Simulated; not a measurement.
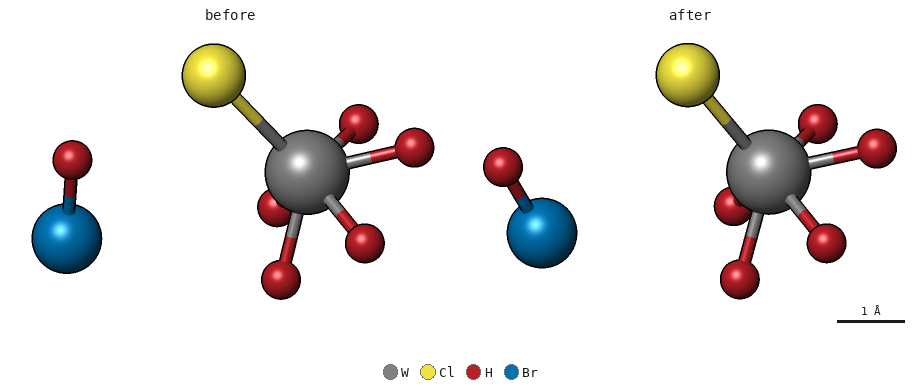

The structure of WH6BrCl before (left) and after (right) a relaxation, at one scale.

The picture is a ball-and-stick view, seen from a free direction.

The run was meant to prepare an end point of a later path (reaction) calculation, from a guessed geometry; whether the relaxed structure still is that end point isn't judged here.

Theory: RKS PBE0-D4/def2-SVP. (no spin polarisation; force threshold 0.03 eV/Å; at most 50 steps)

Q: What changed between the two?

A: The largest move after the best rigid fit is that of an H atom, 0.46 Å. Largest moves by element: H 0.46 Å, Br 0.24 Å, Cl 0.21 Å, W 0.03 Å. Near-neighbour distances that change, for instance: Br–W 3.768 → 3.552 Å, Cl–W 2.350 → 2.257 Å, Br–H 1.499 → 1.425 Å, H–W 1.669 → 1.675 Å. Bond angles that change, for instance: Cl–W–H 111.4° → 109.2°. After 9 accepted moves (11 points after the start) the energy has fallen by 13.6 kJ/mol. Largest force component: 1.2 eV/Å at the start, 0.0088 eV/Å at the end. The line search rejected the trial steps at points 8, 10 of the run, counted from 0. The forces were under the threshold at step 7 (counted from 0), but the run went on from there. Cost: 51 s on 2 threads of AMD EPYC 7R43 64-Core Processor (Zen 3), on a shared host, peak memory 0.29 GiB.

Limits of the set-up: the start holds two separate molecules, 2.6 Å apart at their closest, whose relative position is a soft coordinate.
